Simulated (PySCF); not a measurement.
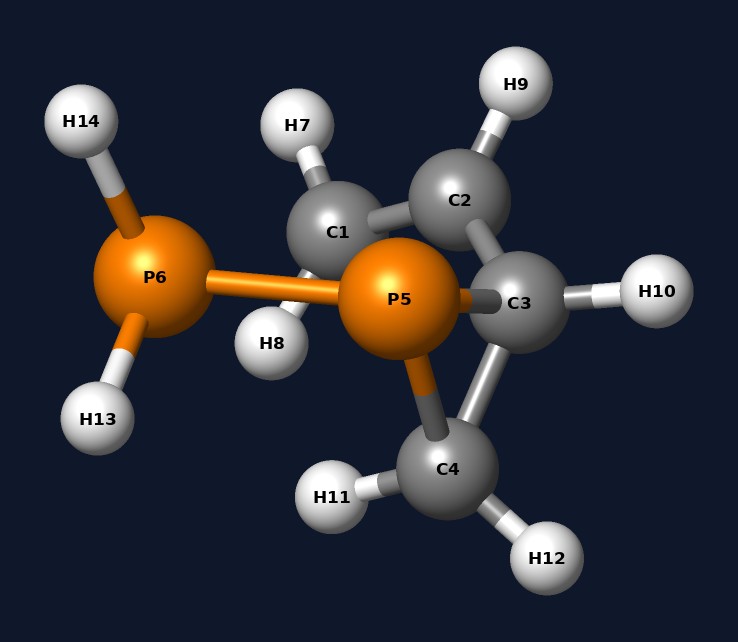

Every bond is drawn as one stick. Geometry: a distorted geometry made from a computed GFN2-xTB structure, not a minimum. Computed with PBE0/pcSseg-1 (PySCF 2.14.0).

Which bond has the highest Mayer bond order?

Answer. C1–C2, 1.94, at a length of 1.307 Å.

List the Mayer bond orders of C1–C2, C1–H7, C1–H8, C2–C3, C2–H9, C3–C4, C3–P5, C3–H10, C4–P5, C4–H11, C4–H12, P5–P6, P6–H13, P6–H14.

```tsv
bond	Mayer order	length (Å)
C1–C2	1.94	1.307
C1–H7	0.94	1.094
C1–H8	0.94	1.056
C2–C3	1.03	1.440
C2–H9	0.96	1.065
C3–C4	0.96	1.483
C3–P5	0.88	1.763
C3–H10	0.92	1.163
C4–P5	0.90	1.926
C4–H11	0.92	1.115
C4–H12	0.94	1.092
P5–P6	0.96	2.138
P6–H13	0.92	1.562
P6–H14	0.93	1.665
```

Cost: the PBE0/pcSseg-1 NMR shielding run behind this (14 atoms in its input) needed 18 s of wall time on one thread of Intel Xeon Platinum 8488C, with a peak memory of 0.73 GiB. The host was shared with other jobs, which can slow a run.
